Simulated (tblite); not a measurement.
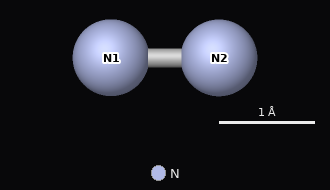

**Figure 1.** The structure as given in the input (ball-and-stick view, seen on its broad side; atoms are numbered from 1 in the order of the input). Bond lengths as drawn: N–N 1.14 Å.

## Run report: N$_{2}$, geometry relaxation

System: N$_{2}$ (nitrogen molecule), SMILES N#N.
Method: GFN2-xTB geometry optimisation, gas phase (tblite 0.8.0).

The input:
```
{"job": {"kind": "relax", "xc": "GFN2-xTB", "basis": "xTB"}, "charge": 0, "multiplicity": 1}
N      0.571200    -0.006100    -0.005300
N     -0.565700     0.008700    -0.023000
```

The first line tells a small driver script what to run in tblite; the rest is the geometry in Å.

Hardware: 1 CPU thread, shared host.

Run as:
```bash
OMP_NUM_THREADS=1 python <driver script> task.json out
```

Log:
```
step      E/eV     max force
  0    -156.73901    5.161
  1    -155.65069   25.253
  2    -156.83023    2.030
  3    -156.84288    0.732
  4    -156.84467    0.040
  5    -156.84467    0.001
```

Trajectory as extended XYZ (Å, eV, eV/Å), 6 frames, from step=0 to step=5:
```
2
Properties=species:S:1:pos:R:3:forces:R:3 step=0 energy=-156.73901
N     0.5712   -0.0061   -0.0053   -5.1600   0.0670  -0.0800
N    -0.5657    0.0087   -0.0230    5.1600  -0.0670   0.0800
2
Properties=species:S:1:pos:R:3:forces:R:3 step=1 energy=-155.65069
N     0.4975   -0.0052   -0.0064   25.2480  -0.3280   0.3940
N    -0.4920    0.0077   -0.0219  -25.2480   0.3280  -0.3940
2
Properties=species:S:1:pos:R:3:forces:R:3 step=2 energy=-156.83023
N     0.5587   -0.0060   -0.0055   -2.0300   0.0260  -0.0320
N    -0.5532    0.0085   -0.0228    2.0300  -0.0260   0.0320
2
Properties=species:S:1:pos:R:3:forces:R:3 step=3 energy=-156.84288
N     0.5542   -0.0059   -0.0055   -0.7320   0.0100  -0.0110
N    -0.5487    0.0084   -0.0227    0.7320  -0.0100   0.0110
2
Properties=species:S:1:pos:R:3:forces:R:3 step=4 energy=-156.84467
N     0.5516   -0.0059   -0.0056    0.0400  -0.0010   0.0010
N    -0.5461    0.0084   -0.0227   -0.0400   0.0010  -0.0010
2
Properties=species:S:1:pos:R:3:forces:R:3 step=5 energy=-156.84467
N     0.5518   -0.0059   -0.0056   -0.0010   0.0000   0.0000
N    -0.5462    0.0084   -0.0227    0.0010   0.0000   0.0000
```

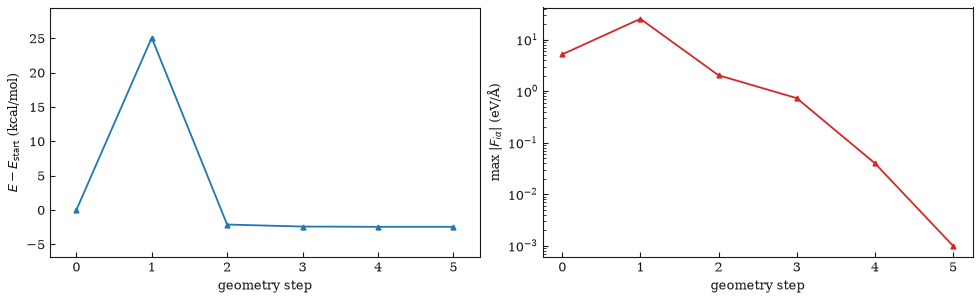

**Figure 2.** Progress of the relaxation, step by step (steps are counted from 0).

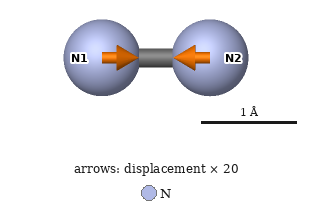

**Figure 3.** The starting structure with the displacements as orange arrows, magnified 20 times (ball-and-stick view, seen on its broad side). The two geometries are laid on each other by the best rigid fit. The largest moves after the best rigid fit, 0.019 Å, are those of N1 and N2. Distances before and after: N1–N2 1.137 → 1.098 Å. After 5 geometry steps the energy has fallen by 2.44 kcal/mol. The largest force component goes from 5.2 to 0.001 eV/Å. (Atoms are counted from 1 in the order of the input.)

Results in brief:

```tsv
quantity	value
outcome	converged
total energy	−156.8447 eV
peak memory	0.19 GiB
```

The GFN2-xTB geometry optimisation behind this (2 atoms in its input) took 0.01 s on one thread of Intel Xeon Platinum 8488C. The machine was shared with other jobs.
